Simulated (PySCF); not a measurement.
Single-point calculation, with input and output: NH₃O (part 1 of 2)

The run: single-point calculation of NH₃O. Method and program: RHF/ano-rcc-vdzp, casscf (PySCF 2.14.0).

Some settings of this run were made unusual or wrong on purpose.

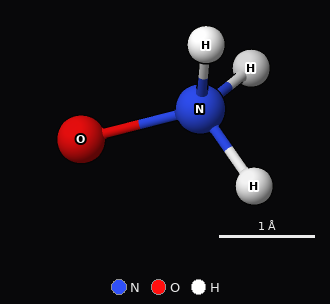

Figure 1. The structure as given in the input (ball-and-stick view, seen at a tilt).

**What the run reported**

| quantity | value |
| --- | --- |
| outcome | converged |
| SCF energy | −131.080706 hartree |
| dipole moment | 5.67 D |
| hardware | 1 CPU thread, shared host |
| wall time | 8.7 s |

**What went wrong**

Some settings of this run were drawn to be unusual or wrong. It converged; results that depend on the unusual settings are not reference values.

**Input file**
```python
from pyscf import gto, scf, mcscf

mol = gto.M(
    atom='N 0 0.4982 0.3525; O 0 -0.5938 -0.4201; H 0.8218 0.5599 0.9774; H -0.8218 0.5599 0.9774; H 0 1.382 -0.1845',
    basis='ano-rcc-vdzp',
    charge=0,
    spin=0,
    symmetry=True,
    verbose=4,
)
mf = scf.RHF(mol)
mf = mf.sfx2c1e()
mf.diis = False
mf.kernel()
mc = mcscf.CASSCF(mf, 2, 2)
mc.kernel()
mc.analyze()
mf.dip_moment()
print('orbital energies (hartree):', mf.mo_energy[..., max(0, mol.nelec[1]-3):mol.nelec[0]+3].round(4))
```

Run as:
```bash
OMP_NUM_THREADS=1 python input.py
```

**Output**
```
PySCF version 2.14.0

[INPUT] verbose = 4
[INPUT] num. atoms = 5
[INPUT] num. electrons = 18
[INPUT] charge = 0
[INPUT] spin (= nelec alpha-beta = 2S) = 0
[INPUT] symmetry True subgroup None
[INPUT] Mole.unit = angstrom
[INPUT] Symbol           X                Y                Z      unit          X                Y                Z       unit  Magmom
[INPUT]  1 N      0.000000000000   0.498200000000   0.352500000000 AA    0.000000000000   0.941461555258   0.666128458909 Bohr   0.0
[INPUT]  2 O      0.000000000000  -0.593800000000  -0.420100000000 AA    0.000000000000  -1.122119372767  -0.793873944930 Bohr   0.0
[INPUT]  3 H      0.821800000000   0.559900000000   0.977400000000 AA    1.552976929168   1.058057657144   1.847018314150 Bohr   0.0
[INPUT]  4 H     -0.821800000000   0.559900000000   0.977400000000 AA   -1.552976929168   1.058057657144   1.847018314150 Bohr   0.0
[INPUT]  5 H      0.000000000000   1.382000000000  -0.184500000000 AA    0.000000000000   2.611601504149  -0.348654469982 Bohr   0.0

nuclear repulsion = 40.2469419954527
point group symmetry = Cs
symmetry origin: [0.         0.13005515 0.09207166]
symmetry axis x: [ 0.         -0.81633384 -0.57758035]
symmetry axis y: [ 0.         -0.57758035  0.81633384]
symmetry axis z: [1. 0. 0.]
num. orbitals of irrep A' = 29
num. orbitals of irrep A" = 14
number of shells = 12
number of NR pGTOs = 182
number of NR cGTOs = 43
basis = ano-rcc-vdzp
ecp = {}

******** <class 'pyscf.x2c.sfx2c1e.sfX2C1eSymAdaptedRHF'> ********
method = sfX2C1eSymAdaptedRHF
initial guess = minao
damping factor = 0
level_shift factor = 0
DIIS disabled
SCF conv_tol = 1e-09
SCF conv_tol_grad = None
SCF max_cycles = 50
direct_scf = True
direct_scf_tol = 1e-13

******** <class 'pyscf.x2c.sfx2c1e.SpinFreeX2CHelper'> ********
approx = 1e
xuncontract = 1
Freeze 0 electrons in irreps []
    18 free electrons in irreps A' A"
Set gradient conv threshold to 3.16228e-05
Initial guess from minao.
init E= -131.190398062306
HOMO (A") = -0.349537598362499  LUMO (A') = 0.0482212749689204  gap/eV = 10.82357
cycle= 1 E= -130.930058778143  delta_E= 0.26  |g|= 0.816  |ddm|= 3.02
HOMO (A") = -0.246501552046817  LUMO (A') = 0.0291216675022952  gap/eV = 7.50009
cycle= 2 E= -131.007174967801  delta_E= -0.0771  |g|= 0.611  |ddm|= 1.32
HOMO (A") = -0.47666475988841  LUMO (A') = 0.0685007049663722  gap/eV = 14.83471
cycle= 3 E= -131.04215035182  delta_E= -0.035  |g|= 0.446  |ddm|= 0.938
HOMO (A") = -0.305094403807034  LUMO (A') = 0.0513666317275683  gap/eV = 9.69980
cycle= 4 E= -131.059848281204  delta_E= -0.0177  |g|= 0.327  |ddm|= 0.677
HOMO (A") = -0.44201714295636  LUMO (A') = 0.0649970264776711  gap/eV = 13.79656
cycle= 5 E= -131.069830083143  delta_E= -0.00998  |g|= 0.237  |ddm|= 0.521
HOMO (A") = -0.342157595629948  LUMO (A') = 0.0561750839466111  gap/eV = 10.83918
cycle= 6 E= -131.074951361955  delta_E= -0.00512  |g|= 0.172  |ddm|= 0.362
HOMO (A") = -0.41732677083158  LUMO (A') = 0.0628237829345131  gap/eV = 13.06556
cycle= 7 E= -131.077715690662  delta_E= -0.00276  |g|= 0.124  |ddm|= 0.273
HOMO (A") = -0.363065050761361  LUMO (A') = 0.0582972961131012  gap/eV = 11.46585
cycle= 8 E= -131.079138272682  delta_E= -0.00142  |g|= 0.0899  |ddm|= 0.192
HOMO (A") = -0.403014890737242  LUMO (A') = 0.0616493536475247  gap/eV = 12.64416
cycle= 9 E= -131.079891331838  delta_E= -0.000753  |g|= 0.0649  |ddm|= 0.142
HOMO (A") = -0.374234516049282  LUMO (A') = 0.0593116831431764  gap/eV = 11.79739
cycle= 10 E= -131.080280525062  delta_E= -0.000389  |g|= 0.0469  |ddm|= 0.101
HOMO (A") = -0.395220205532735  LUMO (A') = 0.0610251428432407  gap/eV = 12.41507
cycle= 11 E= -131.080484804439  delta_E= -0.000204  |g|= 0.0338  |ddm|= 0.074
HOMO (A") = -0.380098585110152  LUMO (A') = 0.0598132275836294  gap/eV = 11.97061
cycle= 12 E= -131.080590724443  delta_E= -0.000106  |g|= 0.0244  |ddm|= 0.0529
HOMO (A") = -0.391072917787244  LUMO (A') = 0.060695821679956  gap/eV = 12.29325
cycle= 13 E= -131.08064610308  delta_E= -5.54e-05  |g|= 0.0176  |ddm|= 0.0385
HOMO (A") = -0.383160752228992  LUMO (A') = 0.0600662859727601  gap/eV = 12.06082
cycle= 14 E= -131.080674875511  delta_E= -2.88e-05  |g|= 0.0127  |ddm|= 0.0276
HOMO (A") = -0.388888703116827  LUMO (A') = 0.0605229610007756  gap/eV = 12.22911
cycle= 15 E= -131.080689890463  delta_E= -1.5e-05  |g|= 0.00917  |ddm|= 0.0201
HOMO (A") = -0.384757213085977  LUMO (A') = 0.060195597601306  gap/eV = 12.10778
cycle= 16 E= -131.080697700592  delta_E= -7.81e-06  |g|= 0.00662  |ddm|= 0.0144
HOMO (A") = -0.387744115646493  LUMO (A') = 0.0604325282386919  gap/eV = 12.19551
cycle= 17 E= -131.080701772501  delta_E= -4.07e-06  |g|= 0.00478  |ddm|= 0.0104
HOMO (A") = -0.385589117611766  LUMO (A') = 0.0602621929462792  gap/eV = 12.13223
cycle= 18 E= -131.080703891857  delta_E= -2.12e-06  |g|= 0.00345  |ddm|= 0.00752
HOMO (A") = -0.387145912518749  LUMO (A') = 0.0603853134242778  gap/eV = 12.17794
cycle= 19 E= -131.080704996282  delta_E= -1.1e-06  |g|= 0.00249  |ddm|= 0.00544
HOMO (A") = -0.386022540824728  LUMO (A') = 0.0602966510840233  gap/eV = 12.14496
cycle= 20 E= -131.080705571307  delta_E= -5.75e-07  |g|= 0.0018  |ddm|= 0.00392
HOMO (A") = -0.386833729411376  LUMO (A') = 0.0603606910879546  gap/eV = 12.16878
cycle= 21 E= -131.080705870887  delta_E= -3e-07  |g|= 0.0013  |ddm|= 0.00283
HOMO (A") = -0.386248335101923  LUMO (A') = 0.0603145302466457  gap/eV = 12.15159
cycle= 22 E= -131.080706026892  delta_E= -1.56e-07  |g|= 0.000935  |ddm|= 0.00204
HOMO (A") = -0.386670946715663  LUMO (A') = 0.0603478587277153  gap/eV = 12.16400
cycle= 23 E= -131.080706108157  delta_E= -8.13e-08  |g|= 0.000675  |ddm|= 0.00147
HOMO (A") = -0.386365957066788  LUMO (A') = 0.0603238221973608  gap/eV = 12.15505
cycle= 24 E= -131.080706150481  delta_E= -4.23e-08  |g|= 0.000487  |ddm|= 0.00106
HOMO (A") = -0.386586106860601  LUMO (A') = 0.0603411731234673  gap/eV = 12.16151
cycle= 25 E= -131.080706172526  delta_E= -2.2e-08  |g|= 0.000352  |ddm|= 0.000768
HOMO (A") = -0.386427226664682  LUMO (A') = 0.0603286558282852  gap/eV = 12.15685
cycle= 26 E= -131.080706184007  delta_E= -1.15e-08  |g|= 0.000254  |ddm|= 0.000554
HOMO (A") = -0.386541901753497  LUMO (A') = 0.0603376905269526  gap/eV = 12.16021
cycle= 27 E= -131.080706189988  delta_E= -5.98e-09  |g|= 0.000183  |ddm|= 0.0004
HOMO (A") = -0.38645914111788  LUMO (A') = 0.0603311716132073  gap/eV = 12.15778
cycle= 28 E= -131.080706193102  delta_E= -3.11e-09  |g|= 0.000132  |ddm|= 0.000289
HOMO (A") = -0.386518872689155  LUMO (A') = 0.0603358765502522  gap/eV = 12.15954
cycle= 29 E= -131.080706194725  delta_E= -1.62e-09  |g|= 9.54e-05  |ddm|= 0.000208
HOMO (A") = -0.386475764499538  LUMO (A') = 0.0603324814188935  gap/eV = 12.15827
cycle= 30 E= -131.08070619557  delta_E= -8.45e-10  |g|= 6.88e-05  |ddm|= 0.00015
HOMO (A") = -0.386506876577546  LUMO (A') = 0.0603349317384745  gap/eV = 12.15918
cycle= 31 E= -131.08070619601  delta_E= -4.4e-10  |g|= 4.97e-05  |ddm|= 0.000109
HOMO (A") = -0.386484423025327  LUMO (A') = 0.0603331634687923  gap/eV = 12.15853
cycle= 32 E= -131.080706196239  delta_E= -2.29e-10  |g|= 3.59e-05  |ddm|= 7.83e-05
HOMO (A") = -0.386500627990827  LUMO (A') = 0.06033443963871  gap/eV = 12.15900
cycle= 33 E= -131.080706196359  delta_E= -1.19e-10  |g|= 2.59e-05  |ddm|= 5.65e-05
```

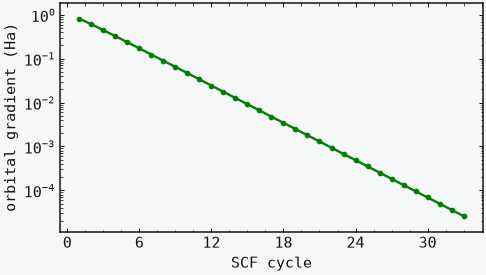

Figure 2. Convergence of the self-consistent field: orbital gradient against the SCF cycle. The residual falls at every step.

```
HOMO (A") = -0.386488932889248  LUMO (A') = 0.0603335186653191  gap/eV = 12.15866
Extra cycle  E= -131.080706196421  delta_E= -6.21e-11  |g|= 1.87e-05  |ddm|= 4.08e-05
converged SCF energy = -131.080706196421

******** <class 'pyscf.mcscf.mc1step_symm.SymAdaptedCASSCF'> ********
CAS (1e+1e, 2o), ncore = 8, nvir = 33
max_cycle_macro = 50
max_cycle_micro = 4
conv_tol = 1e-07
conv_tol_grad = None
orbital rotation max_stepsize = 0.02
orbital rotation threshold for CI restart = 0.01
augmented hessian ah_max_cycle = 30
augmented hessian ah_conv_tol = 1e-12
augmented hessian ah_linear dependence = 1e-14
augmented hessian ah_level shift = 1e-08
augmented hessian ah_start_tol = 2.5
augmented hessian ah_start_cycle = 3
augmented hessian ah_grad_trust_region = 3
kf_trust_region = 3
kf_interval = 4
ci_response_space = 4
ci_grad_trust_region = 3
with_dep4 0
natorb = False
canonicalization = True
sorting_mo_energy = False
ao2mo_level = 2
internal_rotation = False
******** <class 'pyscf.fci.direct_spin1_symm.FCISolver'> ********
max. cycles = 50
conv_tol = 1e-08
davidson only = False
linear dependence = 1e-12
level shift = 0.001
max iter space = 12
nroots = 1
pspace_size = 400
spin = None
CI wfn symmetry = None
Symmetries of active orbitals: A" A'
Active space CI wfn symmetry = A'
CASCI E = -131.080710524684  S^2 = 0.0000000
Set conv_tol_grad to 0.000316228
macro iter   1 (  6 JK    1 micro), CASSCF E = -131.080714465541  dE = -3.94085700e-06  S^2 = 0.0000000
               |grad[o]|=3.82e-05  |grad[c]|=0.000879  |ddm|=1.2e-05  |maxRot[o]|=0.0571
macro iter   2 (  6 JK    1 micro), CASSCF E = -131.080721693200  dE = -7.22765921e-06  S^2 = 0.0000000
               |grad[o]|=5.9e-05  |grad[c]|=0.00101  |ddm|=2.04e-05  |maxRot[o]|=0.0496
macro iter   3 (  6 JK    1 micro), CASSCF E = -131.080742944382  dE = -2.12511818e-05  S^2 = 0.0000000
               |grad[o]|=9.71e-05  |grad[c]|=0.00201  |ddm|=5.22e-05  |maxRot[o]|=0.0754
macro iter   4 (  7 JK    2 micro), CASSCF E = -131.080782935809  dE = -3.99914274e-05  S^2 = 0.0000000
               |grad[o]|=0.000176  |grad[c]|=0.000828  |ddm|=8.27e-05  |maxRot[o]|=0.0698
macro iter   5 (  7 JK    2 micro), CASSCF E = -131.080848350854  dE = -6.54150445e-05  S^2 = 0.0000000
               |grad[o]|=0.00028  |grad[c]|=0.00105  |ddm|=0.000113  |maxRot[o]|=0.0698
macro iter   6 ( 21 JK    4 micro), CASSCF E = -131.081242635412  dE = -3.94284558e-04  S^2 = 0.0000000
               |grad[o]|=0.000398  |grad[c]|=0.0034  |ddm|=0.000388  |maxRot[o]|= 0.29
macro iter   7 (  7 JK    2 micro), CASSCF E = -131.081357798656  dE = -1.15163244e-04  S^2 = 0.0000000
               |grad[o]|=0.000583  |grad[c]|=0.00198  |ddm|=9.49e-05  |maxRot[o]|=0.0659
macro iter   8 ( 21 JK    4 micro), CASSCF E = -131.081489796709  dE = -1.31998054e-04  S^2 = 0.0000000
               |grad[o]|=0.000543  |grad[c]|=0.00355  |ddm|=0.000156  |maxRot[o]|=0.162
macro iter   9 (  7 JK    2 micro), CASSCF E = -131.081550547772  dE = -6.07510623e-05  S^2 = 0.0000000
               |grad[o]|=0.000543  |grad[c]|=0.00267  |ddm|=6.17e-05  |maxRot[o]|=0.0699
macro iter  10 (  7 JK    2 micro), CASSCF E = -131.081591095411  dE = -4.05476398e-05  S^2 = 0.0000000
               |grad[o]|=0.00039  |grad[c]|=0.00288  |ddm|=4.92e-05  |maxRot[o]|=0.0699
macro iter  11 (  6 JK    2 micro), CASSCF E = -131.081605856353  dE = -1.47609412e-05  S^2 = 0.0000000
               |grad[o]|=0.000229  |grad[c]|=0.00152  |ddm|=3.36e-05  |maxRot[o]|= 0.05
macro iter  12 (  6 JK    1 micro), CASSCF E = -131.081609840849  dE = -3.98449620e-06  S^2 = 0.0000000
               |grad[o]|=9.1e-05  |grad[c]|=0.00117  |ddm|=3e-05  |maxRot[o]|=0.0404
macro iter  13 (  1 JK    1 micro), CASSCF E = -131.081609840849  dE =  0.00000000e+00  S^2 = 0.0000000
               |grad[o]|=2.03e-05  |grad[c]|=8.18e-15  |ddm|=    0  |maxRot[o]|=    0
1-step CASSCF converged in  13 macro (108 JK  25 micro) steps
CASSCF canonicalization
Density matrix diagonal elements [1.99921927e+00 7.80728688e-04]
CASSCF energy = -131.081609840849
CASCI E = -131.081609840849  E(CI) = -1.58011937457169  S^2 = 0.0000000
Natural occ [1.99921927e+00 7.80728688e-04]
```

Hardware: one thread of Arm Neoverse N1. The machine was shared with other jobs.
